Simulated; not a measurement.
Consider IrSe2 (1T sheet).

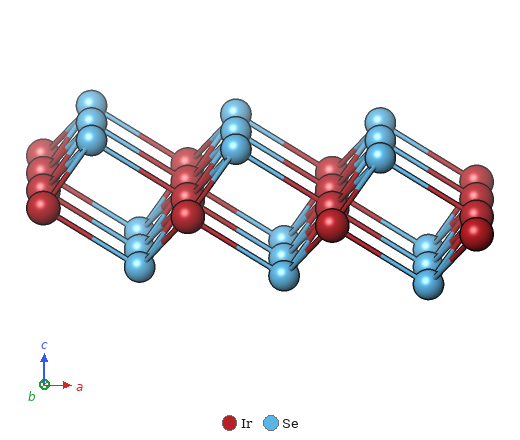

The structure (iridium red, selenium blue). 3×3×1 cells are drawn. Some periodic images of atoms are drawn too.

The cell holds 3 atoms: 1 Ir and 2 Se. Cell: a = 3.696 Å, b = 3.696 Å, c = 29.947 Å, α = 90.0°, β = 90.0°, γ = 120.0°. Vacuum lies along c.

```
Ir Se
1.0
     0.00000   -2.61334    2.61334
     2.61334    0.00000   -2.61334
    17.28985   17.28985   17.28985
Ir Se
1 2
Direct
  0.00000 0.00000 0.31845
  0.33333 0.66667 0.36230
  0.66667 0.33333 0.27461
```

The structure was relaxed with PBE. The structure was generated from a model, not taken from a measurement. The runs that relaxed it are not among those shown. The program's search for lower electronic states was switched off, so nothing shows that the state found is the lowest. Spin-orbit coupling is left out unless a run names it. PAW set soft_2, made with PBE.

A constrained-RPA run (non-magnetic PBE; Ir t2g + anion p, bands v9 to v1, 6×6×1 mesh, medium accuracy) builds 9 functions on bands 6.4 eV wide, with 17.0 electrons in the window. The bare on-site interaction is 14.2 eV and the bare J 0.58 eV.

**Question.** What U and J survive the screening?

On the Ir t2g shell, U = 3.53 eV (25 % of the bare value), U′ = 2.68 eV, J = 0.41 eV.

The parent state is non-magnetic and the interaction static (zero frequency); U depends on the window and the orbitals, so it belongs to this model alone. Spin-orbit coupling, which is strong for atoms this heavy, is left out. A window that holds the anion p bands defines a model with explicit ligands; its U belongs to that model and is not the U of DFT+U.

Run time: 12 min on 4 threads of Arm Neoverse V1, shared host (SCF and constrained RPA, PBE, IrSe2, 3 atoms, k-mesh 6×6×1, cutoff 420 eV, screening k-mesh 6×6×1).

[Paths, hosts, dates, memory and timing lines, banners, echoed tables and standing remarks are left out of the program output.]

[Logs are printed without paths, hosts, clocks, repeated set-up lines and the standing remarks that a program may print on its own settings, such as how far it seeks lower states.]

[Runs of the session that timed out or met a known fault of the program may be left out.]

[Hosts, paths, dates, database ids (printed as entryN), source tags and the programs' standing remarks are cut or masked in the printed files.]
